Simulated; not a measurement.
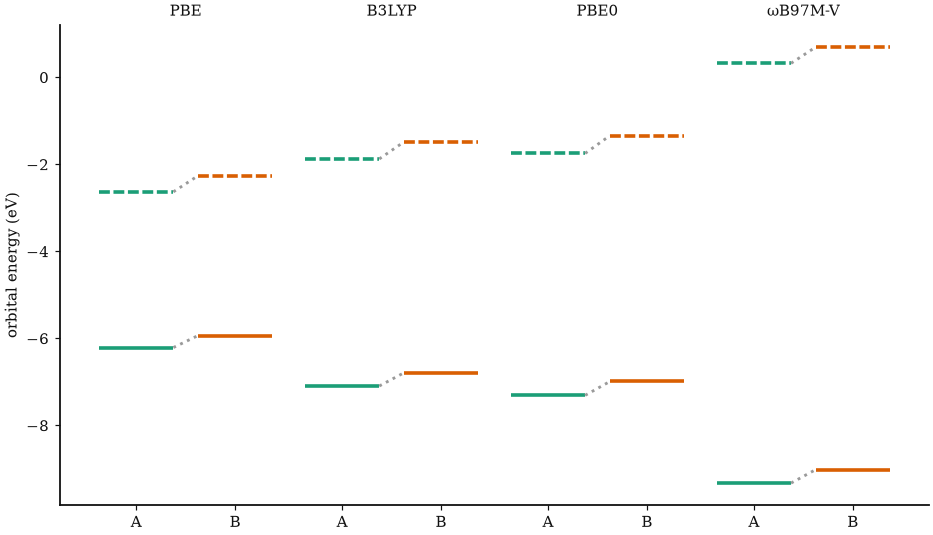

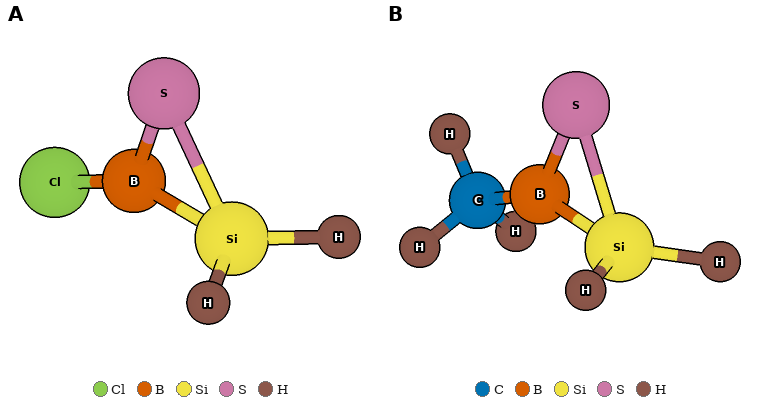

One change: A, BSiH₂SCl (SMILES ClB1[SiH2]S1), becomes B, CH₅BSSi (SMILES CB1[SiH2]S1). Cl on B is replaced by CH₃. HOMO (solid) and LUMO (dashed) computed in def2-TZVPP at PBE0-D4/def2-TZVP geometries, both minima by their frequencies, gas phase. Empty levels above zero depend strongly on the basis.

**What does the change do to HOMO and LUMO?**

PBE: the HOMO rises by 0.28 eV, the LUMO rises by 0.37 eV, and the separation goes from 3.58 to 3.67 eV. B3LYP: the HOMO rises by 0.30 eV, the LUMO rises by 0.39 eV, and the separation goes from 5.22 to 5.31 eV. PBE0: the HOMO rises by 0.32 eV, the LUMO rises by 0.41 eV, and the separation goes from 5.56 to 5.65 eV. ωB97M-V: the HOMO rises by 0.31 eV, the LUMO rises by 0.37 eV, and the separation goes from 9.65 to 9.71 eV.

**Do the functionals agree on the effect?**

They agree on the direction for both levels; the HOMO shift lies between 0.28 and 0.32 eV and the LUMO shift between 0.37 and 0.41 eV, while the separations themselves differ by up to 6.1 eV between functionals.
